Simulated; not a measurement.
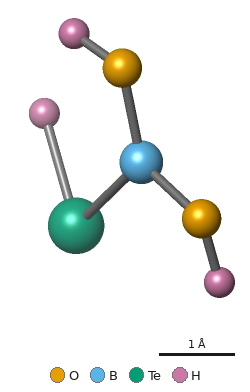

Starting structure of BH3TeO2. The picture is a ball-and-stick view, seen from a free direction.

The start comes from PBE-D4/def2-SVP.

Level of theory: RKS PBE0-D4/def2-TZVP.

The input:
```yaml
crystal:
  periodic: [false, false, false]
  atoms:
    - {symbol: O, position_ang: [0.152886, 1.444952, -0.111257]}
    - {symbol: B, position_ang: [0.225100, 0.169182, 0.361174]}
    - {symbol: O, position_ang: [0.957904, -0.033449, 1.493495]}
    - {symbol: Te, position_ang: [-0.823946, -1.543927, -0.618397]}
    - {symbol: H, position_ang: [-0.450442, 1.544344, -0.865277]}
    - {symbol: H, position_ang: [1.069871, -0.966632, 1.736115]}
    - {symbol: H, position_ang: [-1.070173, -0.682470, -2.041453]}
basis:
  gaussian: {orbitals: def2-TZVP}
hamiltonian: {xc: pbe0, dispersion: d4}
relax: {f_tol: 0.005, max_steps: 150}
```

> Predict the outcome.

The atom that moves furthest after the best rigid fit is H7 (0.22 Å). By element the largest moves are H 0.22 Å, Te 0.22 Å, O 0.03 Å, B 0.03 Å. Near-neighbour distances that change, for instance: B2–Te4 2.235 → 2.206 Å, Te4–H7 1.682 → 1.657 Å, O1–H5 0.971 → 0.957 Å, B2–O3 1.364 → 1.354 Å. After 12 accepted moves (16 points after the start) the energy has fallen by 0.026 eV. Largest force component: 0.63 eV/Å at the start, 0.0035 eV/Å at the end. The line search rejected the trial steps at points 5, 8, 10, 13 of the run, counted from 0. The forces were under the threshold at step 11 (counted from 0), but the run went on from there.

Final geometry:

```xyz
7

O     0.1287    1.4250   -0.1016
B     0.2443    0.1528    0.3426
O     0.9340   -0.0327    1.4934
Te   -0.6316   -1.5687   -0.7236
H    -0.3644    1.5187   -0.9169
H     1.0068   -0.9389    1.7931
H    -1.2567   -0.6242   -1.9327
```

After the run, drawn alike:

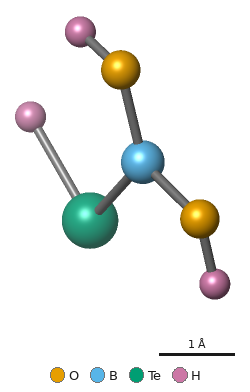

Timing: the PBE0-D4/def2-TZVP relaxation behind this (7 atoms in its input) needed 52 s (wall time) on 2 threads (processor not recorded). The program was a development build.
